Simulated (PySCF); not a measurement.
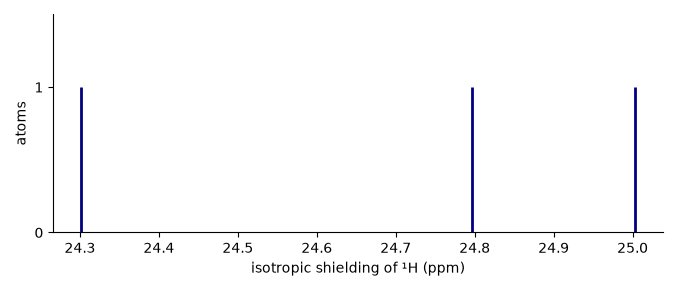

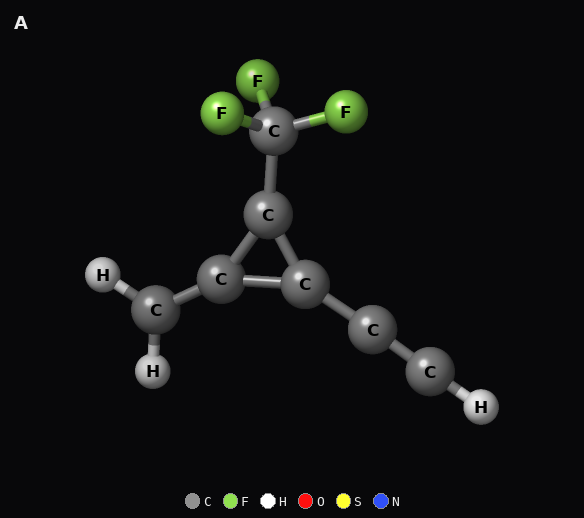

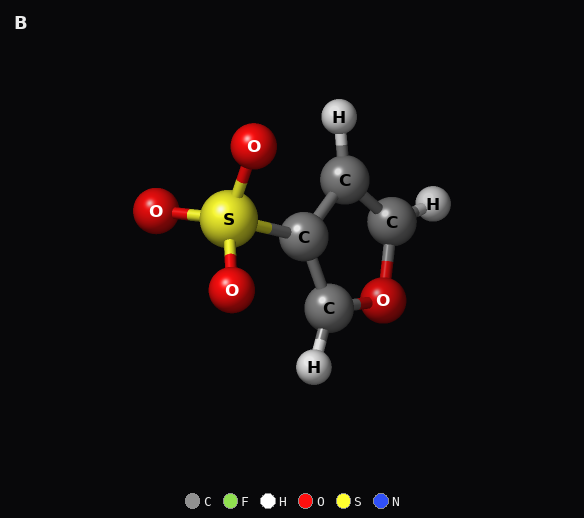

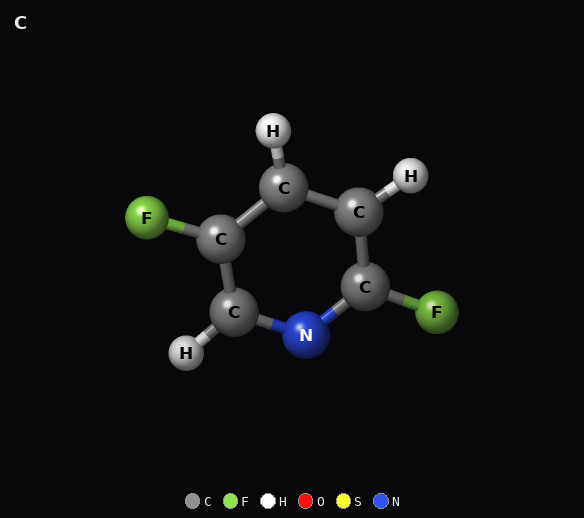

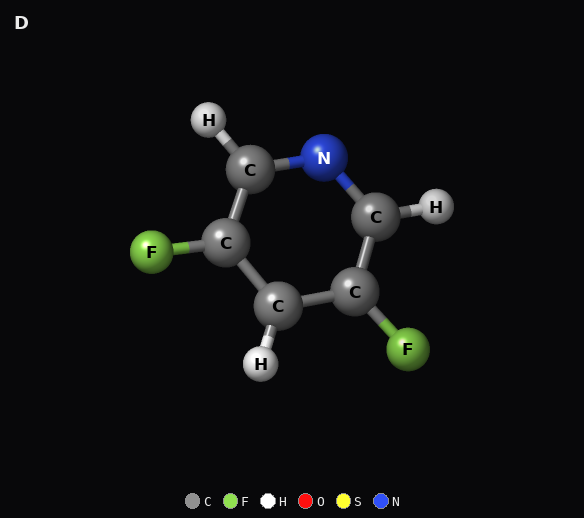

The sticks are computed shieldings of one of the molecules, for one fixed geometry (GFN2-xTB) with near-equal lines merged to their mean. Low shielding means a high chemical shift. Method: GIAO PBE0/pcSseg-1 NMR shielding, non-relativistic, gas phase (PySCF 2.14.0).

Question: Which molecule gives this pattern?

Answer: B, `O=S(=O)([O-])c1ccoc1`. Its 3 H atoms give lines at 24.30, 24.80, 25.00 ppm.

Cost: 4 timed runs behind this (PBE0/pcSseg-1 NMR shielding; inputs of 11 to 13 atoms) took 11 to 25 s of wall time each, on one thread (processor not recorded).
